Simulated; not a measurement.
**Geometry relaxation of TiSi₃**

System: TiSi₃ (4 atoms in the cell).
Method: DFT, PBE, plane waves, PAW, no spin polarisation.

The structure was made by swapping elements on the sites of another compound; it need not be a known phase. Figures and captions count atoms from 1; the log counts them from 0 in places.

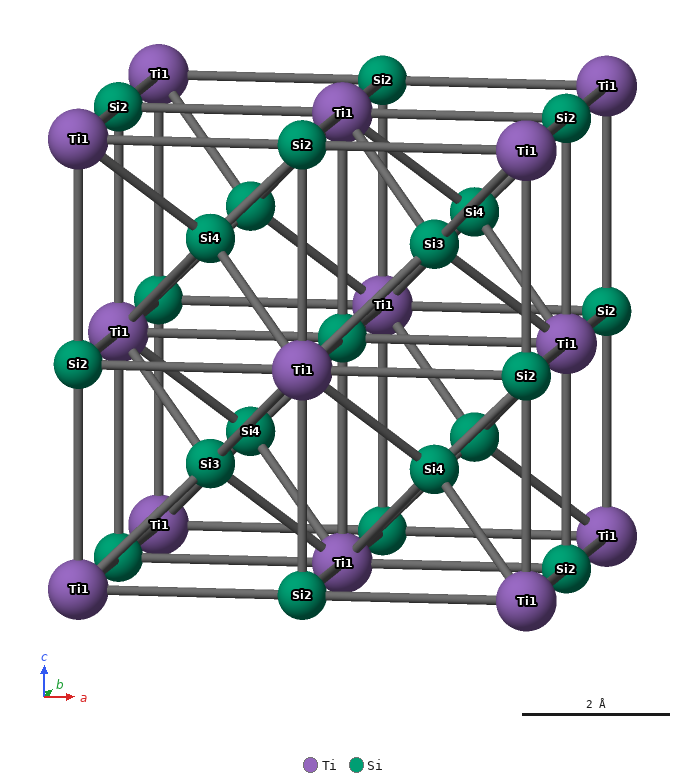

**Figure 1.** The input geometry (ball-and-stick view of the cell 4 times as large as that of the calculation, set on its symmetry axes, seen slightly off an axis; atoms are numbered from 1 in the order of the input).

**Results in brief**

| quantity | value |
| --- | --- |
| outcome | converged |
| space group (tolerance 0.01 Å) | Fm-3m (225) |
| electrons treated | 24 |
| free energy | −4405.8829 eV |
| Fermi energy | 11.468 eV |
| gap on the k-point mesh | none (metallic) |
| pressure | 0.01 GPa |
| final volume | 60.61 Å³ |
| largest force (length of the vector) at the end | under 0.001 eV/Å |
| final cell | a = 4.409 Å, b = 4.409 Å, c = 4.409 Å, α = 60.00°, β = 60.00°, γ = 60.00° |
| hardware | 1 thread of Arm Neoverse V2, 128 GiB of memory available, shared host |
| wall time | 51 s |
| peak memory | 0.51 GiB |

Settings chosen away from the usual ones: scf.initial_density.chi_scale set to 0.1; basis.ecutwfc set to 500 eV (from 420); kpoints.mp_grid.grid set to [18, 18, 18] (from [14, 14, 14]).

**Input**
```yaml
crystal:
  lattice:
    - [0.0, 3.1137537861, 3.1137537861]
    - [3.1137537861, 0.0, 3.1137537861]
    - [3.1137537861, 3.1137537861, 0.0]
  atoms:
    - { symbol: Ti, position: [0.0, 0.0, 0.0] }
    - { symbol: Si, position: [0.5, 0.5, 0.5] }
    - { symbol: Si, position: [0.25, 0.25, 0.25] }
    - { symbol: Si, position: [0.75, 0.75, 0.75] }
basis:
  ecutwfc: "500 eV"
kpoints:
  mp_grid: { grid: [18, 18, 18] }
hamiltonian:
  xc: pbe
scf:
  occupations: { method: gaussian, width: 0.1 }
  initial_density: { chi_scale: 0.1 }
output:
  forces: true
  eigenvalues: true
  stress: true
relax:
  adjacent_minimum: "off"
  f_tol: 0.01
  max_steps: 80
  cell: { stress_tol: 0.05 }
```

Launch command:
```bash
dft run input.yaml --threads 1 --pin off --max-ram 2560MiB --backend cpu --events-out ev --progress --plain --runs-dir out
```

**The program's output**
```
Engine: dft, aarch64-unknown-linux-gnu
Pseudopotentials: kind: paw
Pseudopotential: Ti, paw, valence charge 12, recommended cutoff 420 eV (normal), Ti.paw
Pseudopotential: Si, paw, valence charge 4, recommended cutoff 420 eV (normal), Si.paw
Functional definition: PBE
  parameter kappa = 0.804
  parameter beta = 0.06672455060314922
  exchange = pbe_x(kappa = kappa, mu = beta*pi^2/3)
  correlation = pbe_c(beta = beta)
Crystal: 4 atoms, lattice volume = 60.379 Å³
Basis set: ecut = 500 eV, 1471 PW (Γ), exchange–correlation on 72×72×72 points (8 copies of the dense FFT grid, shifted against one another)
Bands: 16, of which v1, the nominal top of the filled ones, is band 12 counted from 1 (11 counted from 0)
Symmetry: 48 space group operations
Space group: Fm-3m (ITA 225), of the structure as read, at distance tolerance 3.9e-5 Å
k-points: 195 of 5832
Non-local potential: Ti, projectors of the file, l = 0: 3, l = 1: 2, l = 2: 3, l = 3: 1
Non-local potential: Si, projectors of the file, l = 0: 2, l = 1: 2, l = 2: 2
PAW form: soft (Blöchl's): semilocal exchange-correlation on the pseudo side does not see the compensation charge
PAW one-centre angular grid: Ti, 590 points (default); XC on 64 Gauss nodes
PAW one-centre angular grid: Si, 110 points (default); XC on 64 Gauss nodes
Initial density: superposition of atomic densities (chi_scale 0.1, normalization cell, long waves kept (reshape's long-wave potential 0.00 eV rms))
Initial wavefunctions: pseudopotential atomic-orbital guess
Functional: x = pbe(κ = 0.804, μ = 0.2195149727645171), c = pbe(β = 0.06672455060314922)
SCF iter   1: F=—  HF=-4406.210862 eV  |F-HF|=—  |Δ(HF+E_count)|=         —  Δρ=4.27e-2  dr2=2.05e0  ethr=3.10e-3  ⟨swp⟩=5.2  Hψ=16730  notcnv=0
preconditioner: auto → Kerker (q_TF=auto, 2.339 Å⁻¹)  [metal: Δε(μ)=0.007 eV  Ē_g=5.714 eV  σ=0.100 eV  W_gap=0.04  n_scr=14 (ndim 8)  ℏωp=19.1 eV  f_vac=0.000  D(μ)=4.31/eV (n_scr^D=58)]
SCF iter   2: F=—  HF=-4405.981865 eV  |F-HF|=—  |Δ(HF+E_count)|=   2.29e-1  Δρ=2.14e-2  dr2=5.08e-1  ethr=3.10e-3  ⟨swp⟩=2.0  Hψ=5210  notcnv=0
SCF iter   3: F=—  HF=-4405.884495 eV  |F-HF|=—  |Δ(HF+E_count)|=   9.74e-2  Δρ=2.51e-3  dr2=4.54e-3  ethr=2.12e-3  ⟨swp⟩=2.5  Hψ=4912  notcnv=0
SCF iter   4: F=—  HF=-4405.882694 eV  |F-HF|=—  |Δ(HF+E_count)|=   1.80e-3  Δρ=6.44e-4  dr2=3.27e-4  ethr=1.89e-5  ⟨swp⟩=2.1  Hψ=4768  notcnv=0
SCF iter   5: F=—  HF=-4405.882637 eV  |F-HF|=—  |Δ(HF+E_count)|=   5.66e-5  Δρ=7.71e-5  dr2=2.45e-6  ethr=1.36e-6  ⟨swp⟩=2.4  Hψ=4528  notcnv=0
SCF iter   6: F=—  HF=-4405.882637 eV  |F-HF|=—  |Δ(HF+E_count)|=   8.59e-8  Δρ=9.15e-6  dr2=7.13e-8  ethr=4.17e-10  ⟨swp⟩=6.0  Hψ=15421  notcnv=0
SCF iter   7: F=-4405.882637 eV  HF=-4405.882637 eV  |F-HF|=1.89e-9  |Δ(HF+E_count)|=   1.17e-8  Δρ=1.89e-6  dr2=3.28e-9  ethr=2.97e-10  ⟨swp⟩=2.9  Hψ=11185  notcnv=0
SCF 1 converged in 7 iterations: F = -4405.882637 eV  dr2 = 3.28e-9
  greatest PAW one-centre occupation: 0.999 electrons in one spin orbital (limit 2), on the Ti atom at site 0 (counted from 0), in its partial waves of l = 0
relax step   1: F+E_penalty+E_count = -4405.88263738 eV  Δ(F+E_penalty+E_count) = +0.000e0 eV  max|allowed force component| = 6.014e-17 eV/Å  Δτ_max = 0.0000 Å  P = +0.373 GPa  Ω = 60.379 Å³  (7 SCF iters, dr2 threshold 1.00e-7 eV, accepted)
Crystal: 4 atoms, lattice volume = 60.613 Å³
Initial density: handed on by an earlier stage of this run
Initial wavefunctions: those handed on with the density
iter 1 solved again at ethr=7.68e-7 eV; its pass at ethr=3.10e-3 eV (dr2=1.84e-4 eV) is discarded
SCF iter   1: F=—  HF=-4405.882927 eV  |F-HF|=—  |Δ(HF+E_count)|=         —  Δρ=3.56e-4  dr2=1.64e-4  ethr=7.68e-7  ⟨swp⟩=2.0  Hψ=18502  notcnv=0
preconditioner: auto → Kerker (q_TF=auto, 2.338 Å⁻¹)  [metal: Δε(μ)=0.005 eV  Ē_g=5.890 eV  σ=0.100 eV  W_gap=0.03  n_scr=14 (ndim 8)  ℏωp=19.1 eV  f_vac=0.000  D(μ)=5.10/eV (n_scr^D=58)]
SCF iter   2: F=—  HF=-4405.882911 eV  |F-HF|=—  |Δ(HF+E_count)|=   1.64e-5  Δρ=1.54e-4  dr2=3.36e-5  ethr=6.84e-7  ⟨swp⟩=1.0  Hψ=3124  notcnv=0
SCF iter   3: F=—  HF=-4405.882904 eV  |F-HF|=—  |Δ(HF+E_count)|=   6.15e-6  Δρ=2.50e-5  dr2=7.49e-7  ethr=1.40e-7  ⟨swp⟩=1.6  Hψ=3399  notcnv=0
iter 4 did not close the SCF: its close was put off for the readings that it lacked (scf_convergence_deferred on its scf_iter line)
SCF iter   4: F=-4405.882904 eV  HF=-4405.882904 eV  |F-HF|=1.71e-8  |Δ(HF+E_count)|=   2.43e-7  Δρ=6.31e-6  dr2=2.39e-8  ethr=3.12e-9  ⟨swp⟩=2.1  Hψ=3958  notcnv=0
iter 5 did not close the SCF: its close was put off for the readings that it lacked (scf_convergence_deferred on its scf_iter line)
SCF iter   5: F=-4405.882904 eV  HF=-4405.882904 eV  |F-HF|=6.91e-10  |Δ(HF+E_count)|=   3.99e-9  Δρ=8.71e-7  dr2=8.44e-10  ethr=9.96e-11  ⟨swp⟩=2.9  Hψ=5496  notcnv=0
SCF iter   6: F=-4405.882904 eV  HF=-4405.882904 eV  |F-HF|=1.82e-11  |Δ(HF+E_count)|=  8.73e-11  Δρ=1.57e-7  dr2=2.30e-11  ethr=3.51e-12  ⟨swp⟩=1.0  Hψ=7695  notcnv=0
SCF 2 converged in 6 iterations: F = -4405.882904 eV  dr2 = 2.30e-11
relax step   2: F+E_penalty+E_count = -4405.88290420 eV  Δ(F+E_penalty+E_count) = -2.668e-4 eV  max|allowed force component| = 2.313e-16 eV/Å  Δτ_max = 0.0000 Å  P = +0.010 GPa  Ω = 60.613 Å³  energy of the carried Pulay correction = -1.325e-5 eV  (6 SCF iters, dr2 threshold 3.49e-7 eV, accepted)
Initial wavefunctions: pseudopotential atomic-orbital guess (no wavefunctions were taken with the density)
iter 1 solved again at ethr=8.05e-9 eV; its pass at ethr=3.10e-3 eV (dr2=1.93e-6 eV) is discarded
SCF iter   1: F=—  HF=-4405.882916 eV  |F-HF|=—  |Δ(HF+E_count)|=         —  Δρ=3.94e-5  dr2=1.67e-8  ethr=8.05e-9  ⟨swp⟩=3.0  Hψ=26471  notcnv=0
preconditioner: auto → Kerker (q_TF=auto, 2.338 Å⁻¹)  [metal: Δε(μ)=0.003 eV  Ē_g=5.888 eV  σ=0.100 eV  W_gap=0.02  n_scr=14 (ndim 8)  ℏωp=19.1 eV  f_vac=0.000  D(μ)=5.09/eV (n_scr^D=58)]
SCF iter   2: F=—  HF=-4405.882917 eV  |F-HF|=—  |Δ(HF+E_count)|=   1.77e-6  Δρ=1.99e-5  dr2=4.23e-9  ethr=6.96e-11  ⟨swp⟩=1.1  Hψ=3175  notcnv=0
iter 3 did not close the SCF: its close was put off for the readings that it lacked (scf_convergence_deferred on its scf_iter line)
SCF iter   3: F=-4405.882918 eV  HF=-4405.882918 eV  |F-HF|=3.46e-11  |Δ(HF+E_count)|=   6.66e-7  Δρ=1.75e-7  dr2=7.65e-12  ethr=1.76e-11  ⟨swp⟩=1.0  Hψ=3120  notcnv=0
iter 4 did not close the SCF: its close was put off for the readings that it lacked (scf_convergence_deferred on its scf_iter line)
SCF iter   4: F=-4405.882918 eV  HF=-4405.882918 eV  |F-HF|=9.09e-13  |Δ(HF+E_count)|=  4.09e-11  Δρ=3.25e-8  dr2=1.23e-12  ethr=1.00e-12  ⟨swp⟩=1.0  Hψ=3121  notcnv=0
iter 5 did not close the SCF: its close was put off for the readings that it lacked (scf_convergence_deferred on its scf_iter line)
SCF iter   5: F=-4405.882918 eV  HF=-4405.882918 eV  |F-HF|=1.82e-12  |Δ(HF+E_count)|=  9.09e-13  Δρ=4.08e-9  dr2=1.37e-14  ethr=1.00e-12  ⟨swp⟩=1.0  Hψ=3120  notcnv=0
iter 6 did not close the SCF: its close was put off for the readings that it lacked (scf_convergence_deferred on its scf_iter line)
SCF iter   6: F=-4405.882918 eV  HF=-4405.882918 eV  |F-HF|=2.73e-12  |Δ(HF+E_count)|=  1.82e-12  Δρ=9.18e-10  dr2=1.82e-16  ethr=1.00e-12  ⟨swp⟩=1.0  Hψ=3120  notcnv=0
SCF iter   7: F=-4405.882918 eV  HF=-4405.882918 eV  |F-HF|=0.00e0  |Δ(HF+E_count)|=  2.73e-12  Δρ=3.80e-10  dr2=1.00e-16  ethr=1.00e-12  ⟨swp⟩=1.0  Hψ=7039  notcnv=0
SCF 3 converged in 7 iterations: F = -4405.882918 eV  dr2 = 1.00e-16
relax step   3: F+E_penalty+E_count = -4405.88291796 eV  Δ(F+E_penalty+E_count) = -1.376e-5 eV  max|allowed force component| = 2.405e-16 eV/Å  Δτ_max = 0.0000 Å  P = +0.010 GPa  Ω = 60.613 Å³  stress off target by 1.03e-2 GPa  SCF on the basis re-selected at this cell (its energy is not comparable with the rows above)  (7 SCF iters)
```

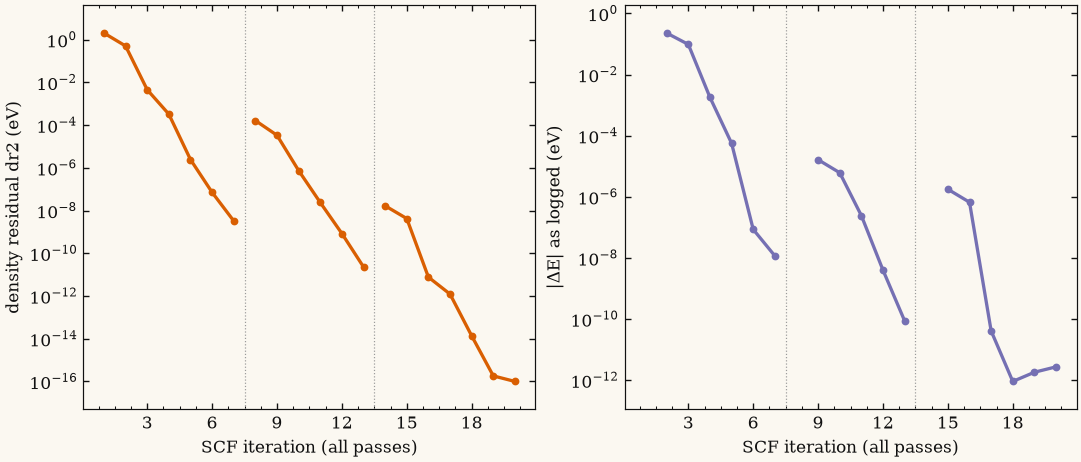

**Figure 2.** Convergence of the self-consistent field: density residual dr2 and size of the energy change against the SCF iteration. The dotted lines part the SCF passes of the relaxation: geometry steps, rejected trials and re-solves on a re-selected basis. The passes take 7, 6 and 7 iterations.

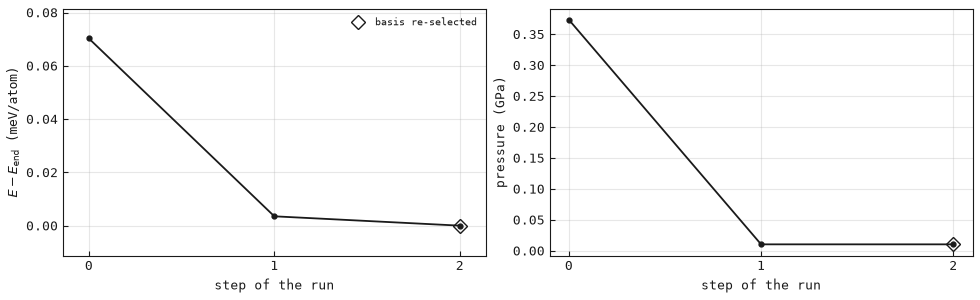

**Figure 3.** Progress of the relaxation, step by step (the first geometry is step 0 here and step 1 in the log). The atoms keep their places relative to the cell (all moves are under 0.005 Å). The volume changes by +0.4 %, with a = b = c 6.228 → 6.236 Å (+0.1 %). Among the contacts that change: Ti1–Si2 3.114 → 3.118 Å. The space group stays Fm-3m (No. 225). Over 1 geometry step the energy falls by 0.1 meV per atom. All forces vanish by symmetry, so only the cell relaxes. Pressure: 0.37 GPa at the start and 0.01 GPa at the end. A last SCF at the same geometry on a re-selected plane-wave basis shifts the energy by next to nothing (0.0 meV per atom). (Atoms are counted from 1 in the order of the input.)

```
basis re-selected at this cell: Δ(F+E_penalty+E_count) = -1.376e-5 eV, ΔP = -0.000 GPa vs the last step (what re-selecting the basis moved, of the pressure what is left beyond the Pulay correction that the steps carried, after the strain that the cell walked since its last selection, with what the two solves' SCF thresholds leave and, on support functions, any second-order correction that the steps lacked; it is no measure of the basis error at this ecutwfc). This SCF's stress stands 1.03e-2 GPa from its target on what of the cell is left free (relax.cell.stress_tol is 5.00e-2 GPa) and its largest allowed force component is 2.41e-16 eV/Å (relax.f_tol is 1.00e-2 eV/Å): within both
SCF converged after 7 iterations
Free energy (F): -4405.882918 eV
Harris-Foulkes:  -4405.882918 eV  (|F-HF|=0.00e0)
Internal energy: -4405.857450 eV  (E = F + TS)
E sigma→0 (E₀):  -4405.870184 eV
Entropy (-TS):   -0.025468 eV (-6.367 meV/atom)
Fermi energy:    11.468488 eV
--- Per-component energies (eV) ---
  E_band       = -110.885479
  E_kinetic    = 396.342848
  E_local      = -1096.240580  (includes V_loc(G=0)·N_el)
  E_nonlocal   = 85.726926
  E_hartree    = 473.268160
  E_xc         = -265.538539
  E_vxc        = -265.474921  (∫ρ·V_xc dr)
  E_paw        = -2584.897483  (= ΣΔE_a)
  E_vpaw       = -177.776168  (= ΣTr[D̂ρ^β])
  E_aug_tail   = 0.000097  (compensation charges beyond the density's cutoff)
  E_ewald      = -1414.518879
  E_smearing   = -0.025468  (= −TS)
  E_closure    = 0.000000  (closes the sum)
  Σ components = -4405.882918   (vs F -4405.882918, Δ=0.00e0)
--- Forces (eV/Å), atoms counted from 1 ---
  atom   1  Ti    -0.00000000     0.00000000    -0.00000000
  atom   2  Si     0.00000000    -0.00000000    -0.00000000
  atom   3  Si    -0.00000000     0.00000000     0.00000000
  atom   4  Si     0.00000000    -0.00000000    -0.00000000
  max |Σ_I F_I| component: 7.40e-17 eV/Å
--- Stress (GPa, compression-positive) ---
        0.010307      -0.000000      -0.000000
       -0.000000       0.010307      -0.000000
       -0.000000       0.000000       0.010307
  P = ⅓ Tr σ = 0.0103 GPa (0.103 kbar)
--- Band table (eV; the first three rows and the last of 195) ---
  k-point 0: bands = ["-45.3205", "-21.6267", "-21.6267", "-21.6267", "-1.4052", "7.7954", "7.7954", "7.7954", "7.8610", "9.6536", "9.6536", "9.6536", "10.1789", "11.0202", "11.0202", "14.0128"]
  k-point 1: bands = ["-45.3205", "-21.6271", "-21.6267", "-21.6267", "-1.3703", "7.1260", "7.7830", "7.7830", "8.3891", "9.3330", "9.5947", "9.5947", "10.7317", "11.1401", "11.1401", "13.7126"]
  k-point 2: bands = ["-45.3205", "-21.6282", "-21.6269", "-21.6269", "-1.2659", "6.3740", "7.7430", "7.7430", "8.3813", "9.4806", "9.4806", "9.5110", "11.4318", "11.4318", "11.5558", "13.1860"]
  k-point 194: bands = ["-45.3199", "-21.6361", "-21.6347", "-21.6315", "2.2747", "2.6346", "2.9551", "5.3040", "8.7282", "9.5727", "10.9949", "11.4450", "11.7481", "12.9873", "13.8282", "13.8445"]
--- Relaxed structure (2 steps of the walk, 2 accepted, 1 SCFs on fresh bases) ---
  F+E_penalty+E_count = -4405.88291796 eV   max|allowed force component| = 2.405e-16 eV/Å   (the final SCF, on the basis selected at the relaxed cell)
  cell:  # Å, volume = 60.6132 Å³
    - [1.2738430082238973e-34, 3.117781780383028, 3.117781780383028]
    - [3.117781780383028, -2.547686016447794e-35, 3.117781780383028]
    - [3.117781780383028, 3.117781780383028, -5.095372032895589e-35]
  atoms:
    - { symbol: Ti, position: [3.9498323907644813e-35, -1.8488255857369617e-35, -2.3390940639585253e-35] }
    - { symbol: Si, position: [0.5, 0.5, 0.5] }
    - { symbol: Si, position: [0.25, 0.25, 0.25] }
    - { symbol: Si, position: [0.75, 0.75, 0.75] }
```

**Trajectory as extended XYZ (Å, eV, eV/Å), 3 frames, from step=1 to step=3**
```
4
Lattice="0.0000 3.1138 3.1138 3.1138 0.0000 3.1138 3.1138 3.1138 0.0000" Properties=species:S:1:pos:R:3:forces:R:3 step=1 energy=-4405.88264 pressure_GPa=0.37
Ti    0.0000    0.0000    0.0000    0.0000   0.0000   0.0000
Si    3.1138    3.1138    3.1138    0.0000   0.0000   0.0000
Si    1.5569    1.5569    1.5569    0.0000   0.0000   0.0000
Si    4.6706    4.6706    4.6706    0.0000   0.0000   0.0000
4
Lattice="0.0000 3.1178 3.1178 3.1178 0.0000 3.1178 3.1178 3.1178 0.0000" Properties=species:S:1:pos:R:3:forces:R:3 step=2 energy=-4405.88290 pressure_GPa=0.01
Ti    0.0000    0.0000    0.0000    0.0000   0.0000   0.0000
Si    3.1178    3.1178    3.1178    0.0000   0.0000   0.0000
Si    1.5589    1.5589    1.5589    0.0000   0.0000   0.0000
Si    4.6767    4.6767    4.6767    0.0000   0.0000   0.0000
4
Lattice="0.0000 3.1178 3.1178 3.1178 0.0000 3.1178 3.1178 3.1178 0.0000" Properties=species:S:1:pos:R:3:forces:R:3 step=3 energy=-4405.88292 pressure_GPa=0.01
Ti    0.0000    0.0000    0.0000    0.0000   0.0000   0.0000
Si    3.1178    3.1178    3.1178    0.0000   0.0000   0.0000
Si    1.5589    1.5589    1.5589    0.0000   0.0000   0.0000
Si    4.6767    4.6767    4.6767    0.0000   0.0000   0.0000
```

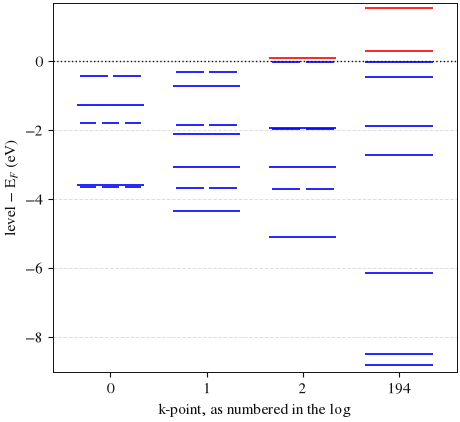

**Figure 4.** Kohn–Sham levels near the Fermi level (dotted) at the few k-points that the log prints; levels within 0.02 eV of each other stand side by side. The system is metallic on the full mesh.
